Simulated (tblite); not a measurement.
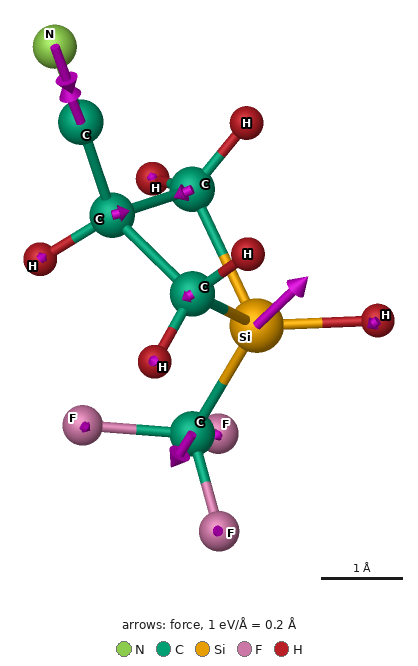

Starting geometry of C5H6F3NSi with the computed forces as purple arrows. A ball-and-stick model, seen from a free direction.

All numbers below come from tblite, GFN2-xTB geometry optimisation, gas phase. 

> Is this structure relaxed? If not, where do the atoms go?

It isn't relaxed: the largest force vector, on the Si atom, is 4.83 eV/Å. The final displacements have little in common with the starting forces (cosine between the two patterns 0.10). The energy falls by 15.4 kcal/mol in 84 geometry steps. The atom that moves furthest after the best rigid fit is the N atom (1.56 Å). Largest moves by element: N 1.56 Å, H 1.00 Å, C 0.84 Å, F 0.76 Å, Si 0.22 Å. Near-neighbour distances that change, for instance: C–Si 1.800 → 1.949 Å, H–Si 1.502 → 1.458 Å, C–C 1.592 → 1.554 Å, C–N 1.176 → 1.144 Å. Among the angles between lasting bonds that change: C–Si–H 119.0° → 106.1°, C–Si–H 112.9° → 122.2°, C–C–C 94.8° → 100.2°. Among other motions, torsion angles change about C–C by about 45°, C–C by about 45°, C–Si by about 30°. Cost: 0.7 s on 1 thread of Arm Neoverse V1, on a shared host.
